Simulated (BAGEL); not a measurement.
# BSiN2H5 (SMILES N[SiH]1BN1) at B3LYP/6-31G(d) (density fitting with qzvpp-jkfit, spherical functions)

What is the energy change on altering one bond length of BSiN2H5 at B3LYP/6-31G* (density fitting with qzvpp-jkfit, spherical functions)? 

The calculation is run with BAGEL 1.2.2.

18 further runs of the same task are left out: 2 that didn't finish, 16 set aside as unsound or not needed.

**1. The system as given**

BSiN2H5: 9 atoms, total charge 0, spin state singlet. SMILES: `N[SiH]1BN1`. The shape is that of a PBE0-D4/def2-TZVP optimisation. This is one conformer, not always the lowest.

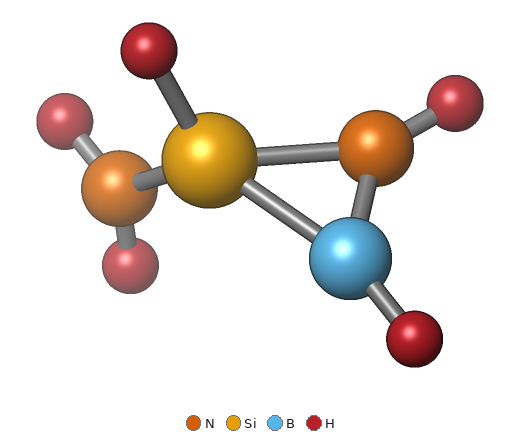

The structure, seen from a chosen angle (nitrogen orange, silicon amber, boron blue, hydrogen red).

**2. A single-point energy at B3LYP/6-31G(d) (density fitting with qzvpp-jkfit, spherical functions)**

File input.json:

```json
{ "bagel": [

{
  "title": "molecule",
  "basis": "6-31gs.json",
  "df_basis": "qzvpp-jkfit",
  "angstrom": "true",
  "geometry": [
    { "atom": "N", "xyz": [      -0.637800,       1.588100,       0.218200 ] },
    { "atom": "Si", "xyz": [       0.258900,       0.175500,       0.530500 ] },
    { "atom": "B", "xyz": [      -0.233900,      -1.625800,       0.110200 ] },
    { "atom": "N", "xyz": [       0.650500,      -0.971600,      -0.738400 ] },
    { "atom": "H", "xyz": [      -0.221300,       2.503300,       0.212900 ] },
    { "atom": "H", "xyz": [      -1.561800,       1.577300,      -0.177300 ] },
    { "atom": "H", "xyz": [       1.441200,       0.620900,       1.305200 ] },
    { "atom": "H", "xyz": [      -0.741300,      -2.702400,       0.114400 ] },
    { "atom": "H", "xyz": [       1.134000,      -1.211600,      -1.592900 ] }
  ]
},

{
  "title": "ks",
  "xc_func": "b3lyp"
},

{
  "title": "print",
  "file": "orbitals.molden",
  "orbitals": "true"
}

]}
```

The basis set 6-31G* is read from a file made from the Basis Set Exchange's data (not shown).

Run with:

```bash
BAGEL_NUM_THREADS=1 BAGEL input.json > input.out
```

The program printed:

```text
* using 1 threads per process

  ===============================================================
  ===============================================================

  *** Geometry ***

  { "atom" : "N", "xyz" : [     -1.205267,      3.001074,      0.412338 ] },
  { "atom" : "Si", "xyz" : [      0.489250,      0.331647,      1.002500 ] },
  { "atom" : "B", "xyz" : [     -0.442007,     -3.072317,      0.208248 ] },
  { "atom" : "N", "xyz" : [      1.229267,     -1.836058,     -1.395374 ] },
  { "atom" : "H", "xyz" : [     -0.418196,      4.730551,      0.402323 ] },
  { "atom" : "H", "xyz" : [     -2.951374,      2.980665,     -0.335048 ] },
  { "atom" : "H", "xyz" : [      2.723473,      1.173331,      2.466471 ] },
  { "atom" : "H", "xyz" : [     -1.400854,     -5.106796,      0.216185 ] },
  { "atom" : "H", "xyz" : [      2.142949,     -2.289592,     -3.010145 ] },

  Number of auxiliary basis functions:      447

  Since a DF basis is specified, we compute 2- and 3-index integrals:
    o Being stored without compression. Storage requirement is 0.018 GB

  Number of basis functions:       70
  Number of electrons      :       38

    * METHOD: MOLECULE                             0.20

  *** Kohn-Sham DFT ***

    * Removing 16504 points whose weight is below 1.00e-10
    * Grid points: 117650

  === Nuclear Repulsion ===
   149.9626743324

       - DIIS with orbital gradients will be used.

  === KS iteration (b3lyp / 6-31gs.json) ===
      0       -401.67290044          0.14580905           0.31
      1       -403.71295633          0.14161001           0.30
      2       -409.07452785          0.15451829           0.30
      3       -424.06920067          0.05347879           0.29
      4       -426.35142921          0.03397575           0.29
      5       -426.80158568          0.01491399           0.29
      6       -426.84183557          0.00886215           0.31
      7       -426.86062675          0.00659559           0.30
      8       -426.87177979          0.00261255           0.32
      9       -426.87451004          0.00035333           0.30
     10       -426.87455034          0.00014309           0.30
     11       -426.87455669          0.00001294           0.29
     12       -426.87455674          0.00000519           0.29
     13       -426.87455674          0.00000269           0.30
     14       -426.87455675          0.00000081           0.30
     15       -426.87455675          0.00000024           0.30
     16       -426.87455675          0.00000010           0.30
     17       -426.87455675          0.00000002           0.31
     18       -426.87455675          0.00000000           0.32
    * SCF iteration converged.

    * Permanent dipole moment:
           (   -0.037743,    -0.570279,     0.621467) a.u.

    * METHOD: KS                                   6.32

    * METHOD: PRINT                                0.01

  ===============================================================
```

Run time: 6.9 s. Hardware: 1 thread of Arm Neoverse V1, shared host; peak memory 0.4 GiB.

**3. The distorted shape**

File calc.json:

```json
{ "bagel": [

{
  "title": "molecule",
  "basis": "6-31gs.json",
  "df_basis": "qzvpp-jkfit",
  "angstrom": true,
  "geometry": [
    { "atom": "N", "xyz": [   -1.086148,    2.294396,    0.062051 ] },
    { "atom": "Si", "xyz": [    0.258900,    0.175500,    0.530500 ] },
    { "atom": "B", "xyz": [   -0.233900,   -1.625800,    0.110200 ] },
    { "atom": "N", "xyz": [    0.650500,   -0.971600,   -0.738400 ] },
    { "atom": "H", "xyz": [   -0.669648,    3.209596,    0.056751 ] },
    { "atom": "H", "xyz": [   -2.010148,    2.283596,   -0.333449 ] },
    { "atom": "H", "xyz": [    1.441200,    0.620900,    1.305200 ] },
    { "atom": "H", "xyz": [   -0.741300,   -2.702400,    0.114400 ] },
    { "atom": "H", "xyz": [    1.134000,   -1.211600,   -1.592900 ] }
  ]
},
{ "title": "ks", "xc_func": "b3lyp" },
{ "title": "print", "file": "orbitals.molden", "orbitals": true }

]}
```

The basis set 6-31G* is read from a file made from the Basis Set Exchange's data (not shown).

Run with:

```bash
BAGEL_NUM_THREADS=1 BAGEL calc.json > calc.out
```

The program printed:

```text
* using 1 threads per process

  ===============================================================
  ===============================================================

  *** Geometry ***

  { "atom" : "N", "xyz" : [     -2.052522,      4.335780,      0.117259 ] },
  { "atom" : "Si", "xyz" : [      0.489250,      0.331647,      1.002500 ] },
  { "atom" : "B", "xyz" : [     -0.442007,     -3.072317,      0.208248 ] },
  { "atom" : "N", "xyz" : [      1.229267,     -1.836058,     -1.395374 ] },
  { "atom" : "H", "xyz" : [     -1.265451,      6.065257,      0.107244 ] },
  { "atom" : "H", "xyz" : [     -3.798629,      4.315371,     -0.630127 ] },
  { "atom" : "H", "xyz" : [      2.723473,      1.173331,      2.466471 ] },
  { "atom" : "H", "xyz" : [     -1.400854,     -5.106796,      0.216185 ] },
  { "atom" : "H", "xyz" : [      2.142949,     -2.289592,     -3.010145 ] },

  Number of auxiliary basis functions:      447

  Since a DF basis is specified, we compute 2- and 3-index integrals:
    o Being stored without compression. Storage requirement is 0.018 GB

  Number of basis functions:       70
  Number of electrons      :       38

    * METHOD: MOLECULE                             0.19

  *** Kohn-Sham DFT ***

    * Removing 15304 points whose weight is below 1.00e-10
    * Grid points: 118850

  === Nuclear Repulsion ===
   134.0614295130

       - DIIS with orbital gradients will be used.

  === KS iteration (b3lyp / 6-31gs.json) ===
      0       -384.23041458          0.14044386           0.29
      1       -248.67209511          0.15299654           0.28
      2       -332.46505292          0.18084904           0.28
      3       -403.31604283          0.10022120           0.28
      4       -415.19709680          0.09991739           0.28
      5       -414.23004934          0.11807304           0.28
      6       -426.09741880          0.03780069           0.28
      7       -426.04621965          0.04086079           0.29
      8       -424.23656555          0.05002477           0.28
      9       -426.57384682          0.02018507           0.28
     10       -426.70138571          0.01169353           0.28
     11       -426.75254804          0.00327987           0.28
     12       -426.75563457          0.00239234           0.28
     13       -426.75755484          0.00071966           0.28
     14       -426.75766642          0.00037176           0.28
     15       -426.75771435          0.00005667           0.28
     16       -426.75771573          0.00000823           0.29
     17       -426.75771576          0.00000412           0.29
     18       -426.75771577          0.00000234           0.29
     19       -426.75771577          0.00000110           0.29
     20       -426.75771577          0.00000036           0.28
     21       -426.75771577          0.00000012           0.29
     22       -426.75771577          0.00000008           0.28
     23       -426.75771577          0.00000002           0.28
     24       -426.75771577          0.00000001           0.28
    * SCF iteration converged.

    * Permanent dipole moment:
           (   -0.685116,     0.669489,     0.490720) a.u.

    * METHOD: KS                                   7.65

    * METHOD: PRINT                                0.01

  ===============================================================
```

Run time: 8.1 s. Hardware: 1 thread of Arm Neoverse V1, shared host; peak memory 0.4 GiB.

**4. What came out**

Level: B3LYP/6-31G* (density fitting with qzvpp-jkfit, spherical functions).

| quantity | value |
| --- | --- |
| first shape: total energy | -426.87456 Eh |
| first shape: dipole moment | 2.15 D |
| first shape: HOMO energy | -6.14 eV |
| first shape: LUMO energy | 0.21 eV |
| first shape: HOMO–LUMO gap | 6.35 eV |
| distorted shape: total energy | -426.75772 Eh |
| distorted shape: dipole moment | 2.74 D |
| distorted shape: HOMO energy | -4.79 eV |
| distorted shape: LUMO energy | -1.61 eV |
| distorted shape: HOMO–LUMO gap | 3.18 eV |
| energy change with the N1–Si2 bond stretched from 1.702 to 2.553 Å | 3.179 eV |

In words: With the N1–Si2 bond stretched from 1.702 to 2.553 Å the energy rises by 3.18 eV (307 kJ/mol). The first shape isn't relaxed at this level, so the change isn't measured from a minimum.
